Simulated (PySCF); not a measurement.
# CO, SMILES `[C-]#[O+]`: electronic structure

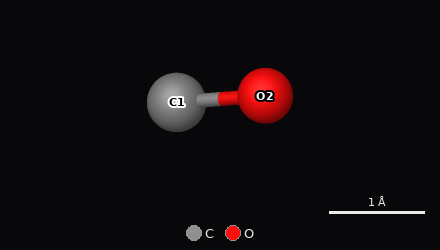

The molecule, with its atoms numbered as below. No frequency check shows the geometry to be a minimum.

Coordinates in Å:

```
C1       0.6442    0.0000    0.0000
O2      -0.4831    0.0000    0.0000
```

## 1. Bonding charge

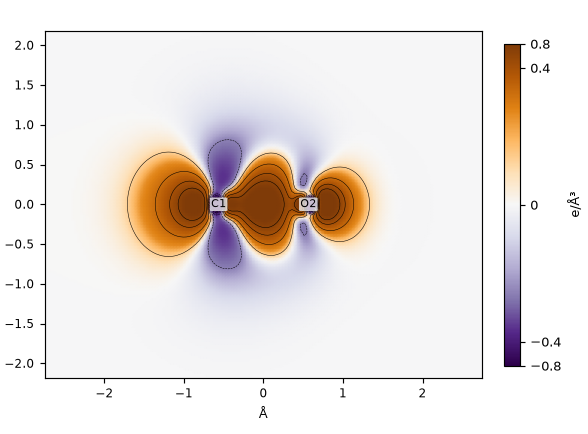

Deformation density (molecule less spherical, spin-averaged free atoms) in a plane that holds the bond; colour scale in e/Å³, logarithmic beyond ±0.1; orange: gain, purple: loss.

Computed with PySCF, ωB97X/def2-SVP, geometry: GFN2-xTB.

Question: How much density has each bond in this plane gained at its critical point, relative to the free atoms?

Answer: C1–O2: +0.85 e/Å³ at the bond critical point (bond length 1.13 Å, Mayer order 2.5). In all, 0.5 electrons gather in the regions of gain relative to the promolecule.

Question: Where do the Hirshfeld charges lie?

Answer: The highest Hirshfeld charge is on C1 (+0.08 e), the lowest on O2 (−0.08 e).

## 2. Bond critical points

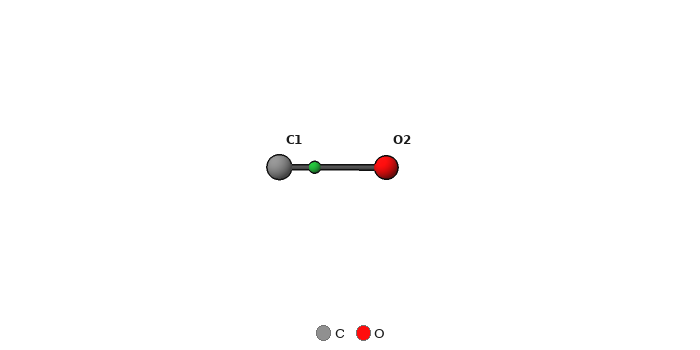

Molecular graph of the electron density (QTAIM): bond paths, bond critical points (green), ring points (magenta, if any); weak paths are dashed.

Question: How many critical points of each kind are there, and does the count close?

Answer: 2 nuclei, 1 bond, 0 ring and 0 cage critical points: 2 − 1 + 0 − 0 = 1, as the Poincaré–Hopf relation requires.

Question: Give the properties at the bond critical points.

Answer:
```csv
bond,length (Å),ρ (a.u.),∇²ρ (a.u.),ε,H (a.u.)
C1–O2,1.127,0.488,+1.35,0.00,−0.857
```

Question: What kind of interaction is C1–O2?

Answer: Polar or intermediate (positive Laplacian, negative energy density H): ρ = 0.488, ∇²ρ = +1.35, H = −0.857 a.u.

## 3. Local ionisation energy

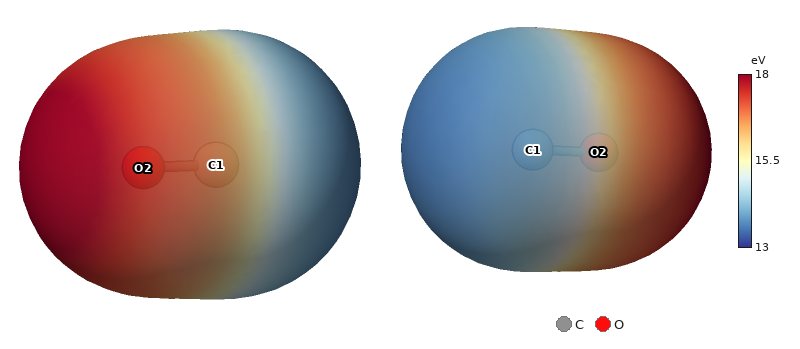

Average local ionisation energy on the surface of electron density 0.001 a.u. (back view left, front view right).

Question: Locate the minima of the map.

Answer: The lowest value is 13.6 eV, 2.0 Å from C1. For comparison, the highest occupied orbital lies at −13.2 eV.

Question: What volume does the surface enclose, and what is the dipole moment?

Answer: About 38 Å³; the dipole moment is 0.2 D.

## 4. Removing or adding an electron

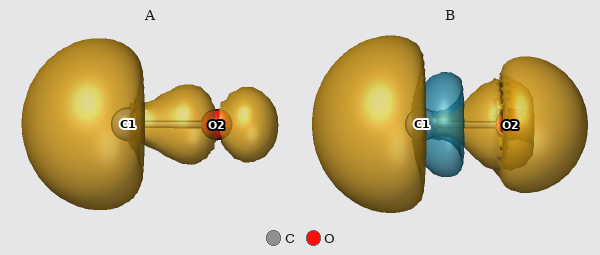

The Fukui function f⁻ from two separate SCF calculations and the density of the HOMO, at ±0.04 e/Å³ (yellow positive, teal negative).

Level of theory: PBE/6-31+G* (PySCF), at a geometry from GFN2-xTB.

Question: Which panel is which, and how good is the frozen-orbital picture?

Answer: B is f⁻ (it has negative regions), A the HOMO density. The HOMO lies on C1 (84 %) and O2 (16 %); f⁻ (Hirshfeld-condensed) is largest on C1 (0.68); the vertical ionisation energy is 13.88 eV. Relaxation shifts 15 % of the electron between atoms. The orbital energy is −9.02 eV.

## 5. Localised orbitals

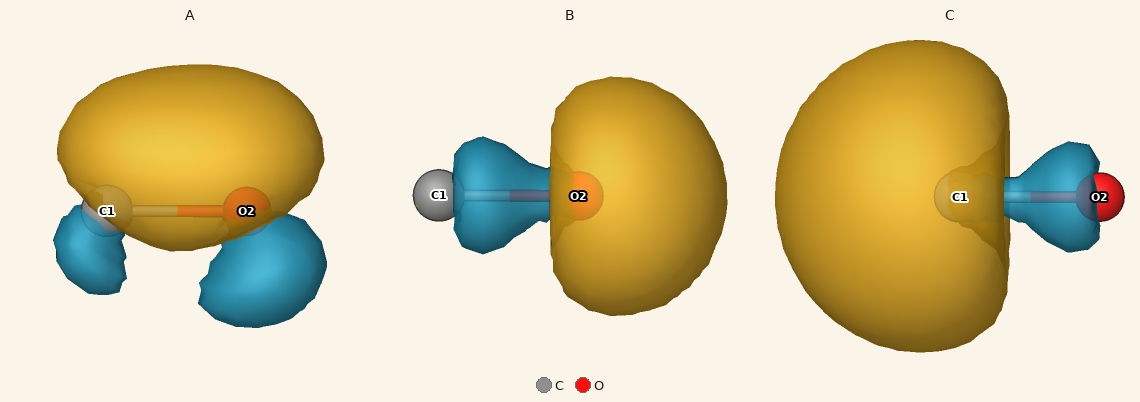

Localised orbitals, occupied; each surface holds about 85 % of the orbital's density. Energies are diagonal elements of the Fock matrix.

Computed with PySCF, B3LYP/6-31+G*, geometry: GFN2-xTB.

Question: Identify each orbital.

Answer: By panel:
- A: bent (banana) bond O2–C1 (O2 69 %, C1 31 %; −18.9 eV)
- B: lone pair on O2 (sp1-type) (O2 100 %; −17.1 eV)
- C: lone pair on C1 (sp0.5-type) (C1 100 %; −11.1 eV)

Question: Which localisation scheme gives orbitals like these: Pipek–Mezey, IBO or Foster–Boys?

Answer: Foster–Boys: it mixes σ and π into equivalent bent bonds, while the other two keep them apart.

Run times: 3 timed runs behind this (inputs of 2 atoms) needed 1.1 to 7 s of wall time each, on one thread of Arm Neoverse V2. The hosts were shared, so the times are rough.
